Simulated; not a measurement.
**Run report: Li$_{16}$Si, nudged elastic band (part 3 of 3)**

Li$_{16}$Si (slab, 17 atoms in the cell); DFT PBE, scalar-relativistic, plane waves, PAW, no spin polarisation; cutoff 420 eV, 3×3×1 k-mesh, Gaussian smearing of 0.05 eV. The input holds or restrains some coordinates. It belongs to a series of runs on one base structure; here: band between the two ends.

Geometry of the input (Å; fractional positions):
```
6.9800  0.0000  0.0000
3.4900  4.9356  0.0000
0.0000  0.0000  19.4034
Li -0.2500  0.5000  0.0515
Li 0.2500  0.5000  0.0515
Li -0.2500  1.0000  0.0515
Li 0.2500  1.0000  0.0515
Li 0.0014  -0.0508  0.1748
Li 0.5770  -0.0959  0.1694
Li 0.0829  0.3747  0.1722
Li 0.4990  0.4707  0.1683
Li -0.2296  0.4817  0.2848
Li 0.1844  0.5645  0.2997
Li -0.3346  1.1038  0.2973
Li 0.2950  0.9551  0.2965
Li -0.0250  0.0354  0.4107
Li 0.3833  0.1826  0.4212
Li -0.1821  0.6223  0.4128
Li 0.4624  0.5995  0.5137
Si 0.4901  0.5366  0.3887
```

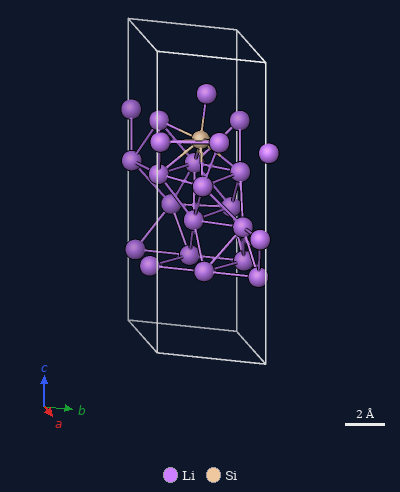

Fig. 1: The starting structure (ball-and-stick view of the cell of the calculation, with the vacuum cut short, seen slightly off an axis).

## Output, continued
```
  k-point 1: bands = ["-47.7740", "-47.7349", "-47.7269", "-47.6993", "-47.6953", "-47.6777", "-47.4966", "-47.4717", "-47.4471", "-47.3084", "-47.2916", "-47.2707", "-47.2132", "-47.1825", "-46.9373", "-46.8913", "-7.6399", "-3.4138", "-2.9703", "-2.5799", "-2.5304", "-1.8229", "-1.6744", "-1.3999", "-1.3423", "-1.1985", "-0.6607", "-0.3851", "-0.1729", "0.0101", "0.1695", "0.5383", "0.7962", "1.2852", "1.3936", "1.6532", "1.8992", "2.4342", "2.5881", "2.6748", "2.7059", "2.8172", "3.1214"]
  k-point 2: bands = ["-47.7740", "-47.7351", "-47.7270", "-47.7008", "-47.6938", "-47.6775", "-47.4966", "-47.4717", "-47.4471", "-47.3084", "-47.2917", "-47.2706", "-47.2131", "-47.1824", "-46.9375", "-46.8912", "-7.6648", "-3.5388", "-3.1176", "-2.6522", "-2.2460", "-2.0838", "-1.7324", "-1.2995", "-0.8838", "-0.8021", "-0.6046", "-0.3027", "-0.2146", "-0.0437", "0.3180", "0.6006", "0.9735", "1.2841", "1.4210", "1.9326", "2.1472", "2.4443", "2.4644", "2.5969", "2.7875", "2.9404", "3.1693"]
  k-point 4: bands = ["-47.7740", "-47.7349", "-47.7269", "-47.6992", "-47.6954", "-47.6776", "-47.4966", "-47.4717", "-47.4471", "-47.3083", "-47.2916", "-47.2707", "-47.2132", "-47.1825", "-46.9373", "-46.8913", "-7.6315", "-3.1251", "-2.9868", "-2.8170", "-2.5309", "-2.3556", "-2.1721", "-1.3562", "-1.0812", "-0.8070", "-0.6770", "-0.1308", "0.0227", "0.2925", "0.5031", "0.6706", "0.9685", "1.2700", "1.3347", "1.4710", "1.5946", "1.8113", "2.6558", "2.8926", "3.0166", "3.1189", "3.2369"]
this run last wrote the band of iteration 13 to [file]; this run last wrote the band within `neb.f_tol` of iteration 12 to [file]
--- NEB band (9 images, 13 band iterations, 1139 SCF iterations) ---
  forward barrier  = 0.335161 eV
  backward barrier = 0.335161 eV
  lagrangian_above_aufbau_ev (what the smearing adds, to first order; not taken off the barriers): saddle image -0.009883 eV, end points -0.006366 and -0.006366 eV
  climbing image's point = of a kind that is not told: the force calls were inconclusive, a negative curvature could not be distinguished from the path's own, the only one lies far off the path, or fixed occupations may fill a level only in part (lowest curvatures found: -0.22 and -0.01 eV/Å²)
  energies are F+E_penalty+E_count in eV, relative to image 0
  image     s (Å)  Δ vs image 0  max|band force component| (eV/Å)
      0    0.0000      0.000000                                 —
      1    1.4760      0.036632                          8.884e-3
      2    2.9521      0.124494                          4.089e-2
  *   3    4.4183      0.335161                          2.358e-2
      4    5.9999      0.225598                          4.863e-2
      5    7.5763      0.068783                          2.167e-2
      6    9.1529      0.016102                          2.583e-2
      7   10.7297      0.039986                          3.094e-2
      8   12.3066      0.000000                                 —
  climbing-image geometry (image 3):
  cell:  # Å, volume = 668.4576 Å³
    - [6.98, 0.0, 0.0]
    - [3.49, 4.935605, 0.0]
    - [0.0, 0.0, 19.403408]
  atoms:
    - { symbol: Li, position: [-0.24999999999999994, 0.4999999999999999, 0.0515373] }
    - { symbol: Li, position: [0.25000000000000006, 0.4999999999999999, 0.0515373] }
    - { symbol: Li, position: [-0.2499999999999999, 0.9999999999999998, 0.0515373] }
    - { symbol: Li, position: [0.2500000000000001, 0.9999999999999998, 0.0515373] }
    - { symbol: Li, position: [0.029296011759952795, 0.0020335168967186698, 0.17567363227347205] }
    - { symbol: Li, position: [0.5034461234274601, -0.04931690382215439, 0.17784073304434947] }
    - { symbol: Li, position: [0.021352146536526895, 0.5144711599333085, 0.17257782772347183] }
    - { symbol: Li, position: [0.5126611515879838, 0.4438196944145337, 0.16641582798528382] }
    - { symbol: Li, position: [-0.2513437276197178, 0.4764328171273991, 0.2796380035877479] }
    - { symbol: Li, position: [0.3488053726198701, 0.380526293667425, 0.3027448430313729] }
    - { symbol: Li, position: [-0.18182795941626118, 0.9078794312181833, 0.29267039912141596] }
    - { symbol: Li, position: [0.2279505359256251, 0.9251082526283338, 0.3362570293788419] }
    - { symbol: Li, position: [-0.002002055860843911, -0.030871826457573633, 0.47562989430003516] }
    - { symbol: Li, position: [0.5040151759398069, 0.06582478378006783, 0.4312756538183078] }
    - { symbol: Li, position: [-0.05028326787986365, 0.48066023423930576, 0.40924874846592935] }
    - { symbol: Li, position: [0.5003986785806422, 0.5737207999760928, 0.47729630628458186] }
    - { symbol: Si, position: [0.7245377090290808, 0.25467929764372166, 0.383805954271443] }
```

## The last band as extended XYZ (Å, eV, eV/Å)
```
17
Lattice="6.9800 0.0000 0.0000 3.4900 4.9356 0.0000 0.0000 0.0000 19.4034" Properties=species:S:1:pos:R:3:forces:R:3 image=0 energy=-3909.10218
Li    0.0000    2.4678    1.0000   -0.0181  -0.0254   0.0729
Li    3.4900    2.4678    1.0000   -0.0013   0.0146  -0.0345
Li    1.7450    4.9356    1.0000    0.0109   0.0313  -0.0778
Li    5.2350    4.9356    1.0000    0.0099  -0.0361   0.0397
Li   -0.1675   -0.2506    3.3908   -0.0013  -0.0020  -0.0064
Li    3.6927   -0.4732    3.2877    0.0060  -0.0012   0.0012
Li    1.8867    1.8496    3.3414   -0.0067  -0.0029   0.0043
Li    5.1255    2.3233    3.2650    0.0046  -0.0014   0.0038
Li    0.0787    2.3775    5.5255    0.0038   0.0074   0.0033
Li    3.2570    2.7863    5.8153   -0.0031   0.0033   0.0063
Li    1.5169    5.4478    5.7696    0.0037   0.0016  -0.0049
Li    5.3924    4.7142    5.7540    0.0025  -0.0038  -0.0018
Li   -0.0513    0.1747    7.9684   -0.0001  -0.0017  -0.0059
Li    3.3125    0.9015    8.1724   -0.0083  -0.0020   0.0015
Li    0.9009    3.0713    8.0105   -0.0093   0.0060   0.0004
Li    5.3200    2.9591    9.9673   -0.0017   0.0001  -0.0121
Si    5.2941    2.6486    7.5427    0.0084   0.0121   0.0101
17
Lattice="6.9800 0.0000 0.0000 3.4900 4.9356 0.0000 0.0000 0.0000 19.4034" Properties=species:S:1:pos:R:3:forces:R:3 image=2 energy=-3908.97768
Li    0.0000    2.4678    1.0000   -0.0052  -0.0109   0.1042
Li    3.4900    2.4678    1.0000    0.0474  -0.0037  -0.0670
Li    1.7450    4.9356    1.0000    0.0091   0.0053   0.1007
Li    5.2350    4.9356    1.0000    0.0189  -0.0088  -0.0638
Li    0.2782    0.0232    3.3641   -0.0172   0.0005  -0.0153
Li    3.3436   -0.1904    3.4604    0.0041   0.0315  -0.0134
Li    1.9559    2.6837    3.3400   -0.0229  -0.0142  -0.0068
Li    5.1714    2.2124    3.2905    0.0061   0.0054   0.0067
Li    0.1370    2.0252    5.4669    0.0264  -0.0178   0.0015
Li    3.5630    1.9343    5.8276   -0.0377   0.0158   0.0044
Li    1.9149    4.6252    5.7896    0.0011   0.0335   0.0138
Li    5.2958    4.1778    6.1867    0.0377  -0.0342  -0.0479
Li   -0.0981   -0.3475    8.4462    0.0009  -0.0324  -0.0996
Li    3.6649    0.2217    8.3253   -0.0478   0.0119   0.0002
Li    1.1752    2.2967    7.9619    0.0162  -0.0419  -0.0088
Li    5.5776    2.6734    9.7907   -0.0032  -0.0225   0.0625
Si    5.6077    1.7555    7.5349   -0.0340   0.0825   0.0288
17
Lattice="6.9800 0.0000 0.0000 3.4900 4.9356 0.0000 0.0000 0.0000 19.4034" Properties=species:S:1:pos:R:3:forces:R:3 image=3 energy=-3908.76702
Li    0.0000    2.4678    1.0000    0.0075  -0.0155   0.0886
Li    3.4900    2.4678    1.0000    0.0041   0.0163  -0.1336
Li    1.7450    4.9356    1.0000    0.0106  -0.0050   0.1140
Li    5.2350    4.9356    1.0000   -0.0184   0.0080  -0.0572
Li    0.2116    0.0100    3.4087   -0.0025  -0.0016  -0.0018
Li    3.3419   -0.2434    3.4507    0.0022  -0.0010  -0.0017
Li    1.9445    2.5392    3.3486   -0.0003  -0.0045   0.0020
Li    5.1273    2.1905    3.2290    0.0005   0.0026  -0.0011
Li   -0.0916    2.3515    5.4259   -0.0034   0.0005   0.0003
Li    3.7627    1.8781    5.8743   -0.0018   0.0013   0.0031
Li    1.8993    4.4809    5.6788    0.0031  -0.0005  -0.0013
Li    4.8197    4.5660    6.5245   -0.0016   0.0034  -0.0001
Li   -0.1217   -0.1524    9.2288   -0.0216   0.0223  -0.0021
Li    3.7478    0.3249    8.3682   -0.0018   0.0043  -0.0022
Li    1.3265    2.3723    7.9408    0.0000  -0.0062   0.0031
Li    5.4951    2.8317    9.2612    0.0175  -0.0236  -0.0028
Si    5.9461    1.2570    7.4471    0.0058  -0.0006  -0.0071
17
Lattice="6.9800 0.0000 0.0000 3.4900 4.9356 0.0000 0.0000 0.0000 19.4034" Properties=species:S:1:pos:R:3:forces:R:3 image=5 energy=-3909.03339
Li    0.0000    2.4678    1.0000   -0.0069  -0.0143   0.0823
Li    3.4900    2.4678    1.0000   -0.0122   0.0226  -0.0635
Li    1.7450    4.9356    1.0000    0.0061  -0.0268   0.1040
Li    5.2350    4.9356    1.0000   -0.0225   0.0224  -0.0141
Li    0.1174   -0.1727    3.3659   -0.0165  -0.0013  -0.0097
Li    3.2746   -0.5494    3.3800   -0.0025  -0.0195  -0.0177
Li    1.8800    2.2570    3.3911   -0.0033  -0.0199  -0.0033
Li    5.0447    1.9735    3.2730   -0.0199   0.0010   0.0017
Li   -0.1628    2.2234    5.6524    0.0083  -0.0132  -0.0119
Li    3.6292    2.8634    5.8293   -0.0198   0.0782  -0.0010
Li    1.5132    4.8581    5.5977   -0.0274   0.0360  -0.0119
Li    5.3392    5.1393    6.0650    0.0216   0.0162  -0.0248
Li    0.6695    0.2415    9.7650    0.0054  -0.0114   0.0169
Li    4.0492    0.3654    8.2536    0.0142  -0.0019  -0.0071
Li    1.7183    2.6708    7.9551    0.0171  -0.0103  -0.0040
Li    5.5176    2.8093    8.1193   -0.0018  -0.0019  -0.0215
Si    6.6199    0.2971    7.5490    0.0601  -0.0557  -0.0142
17
Lattice="6.9800 0.0000 0.0000 3.4900 4.9356 0.0000 0.0000 0.0000 19.4034" Properties=species:S:1:pos:R:3:forces:R:3 image=6 energy=-3909.08608
Li    0.0000    2.4678    1.0000    0.0041  -0.0189   0.0356
Li    3.4900    2.4678    1.0000   -0.0115   0.0250  -0.0963
Li    1.7450    4.9356    1.0000    0.0305   0.0046   0.0513
Li    5.2350    4.9356    1.0000    0.0026   0.0056  -0.0113
Li    0.0512    0.0933    3.2541    0.0051  -0.0007  -0.0004
Li    3.5021   -0.3909    3.3259   -0.0267   0.0010   0.0038
Li    1.9566    2.3433    3.3634   -0.0027   0.0122   0.0042
Li    5.0631    2.3575    3.3080   -0.0022  -0.0085  -0.0015
Li   -0.0152    2.5698    5.7397   -0.0131   0.0006  -0.0005
Li    3.5371    3.2563    5.7876   -0.0037  -0.0190  -0.0043
Li    1.6934    5.3286    5.5148   -0.0027  -0.0137   0.0077
Li    5.4317    5.3852    5.7724    0.0089   0.0033   0.0159
Li   -0.1724    0.5242    9.9995    0.0096  -0.0023  -0.0147
Li    4.2492    0.5197    8.0030    0.0268   0.0092   0.0142
Li    1.7858    2.6289    8.0584   -0.0009   0.0212  -0.0021
Li    5.3243    3.3339    8.1024    0.0057  -0.0225  -0.0049
Si    6.9300    0.4684    7.5580   -0.0299   0.0030   0.0033
17
Lattice="6.9800 0.0000 0.0000 3.4900 4.9356 0.0000 0.0000 0.0000 19.4034" Properties=species:S:1:pos:R:3:forces:R:3 image=8 energy=-3909.10218
Li    0.0000    2.4678    1.0000    0.0099  -0.0361   0.0397
Li    3.4900    2.4678    1.0000    0.0109   0.0313  -0.0778
Li    1.7450    4.9356    1.0000   -0.0013   0.0146  -0.0345
Li    5.2350    4.9356    1.0000   -0.0181  -0.0254   0.0729
Li   -0.1095   -0.1445    3.2650    0.0046  -0.0014   0.0038
Li    3.6317   -0.6182    3.3414   -0.0067  -0.0029   0.0043
Li    1.9477    1.9946    3.2877    0.0060  -0.0012   0.0012
Li    5.0675    2.2172    3.3908   -0.0013  -0.0020  -0.0064
Li    0.1574    2.2464    5.7540    0.0025  -0.0038  -0.0018
Li    3.2619    2.9800    5.7696    0.0037   0.0016  -0.0049
Li    1.5120    5.2541    5.8153   -0.0031   0.0033   0.0063
Li    5.3137    4.8453    5.5255    0.0038   0.0074   0.0033
Li    0.0850    0.4913    9.9673   -0.0017   0.0001  -0.0121
Li    2.6459    0.6035    8.0105   -0.0093   0.0060   0.0004
Li    1.5675    3.3693    8.1724   -0.0083  -0.0020   0.0015
Li    5.1837    2.6425    7.9684   -0.0001  -0.0017  -0.0059
Si    7.0391    0.1808    7.5427    0.0084   0.0121   0.0101
```

## Results in brief

```tsv
quantity	value
outcome	converged under the restraints of the input
highest image above the start	0.335 eV
highest image above the end	0.335 eV
electrons treated	52
wall time	13 min
peak memory	1.2 GiB
```
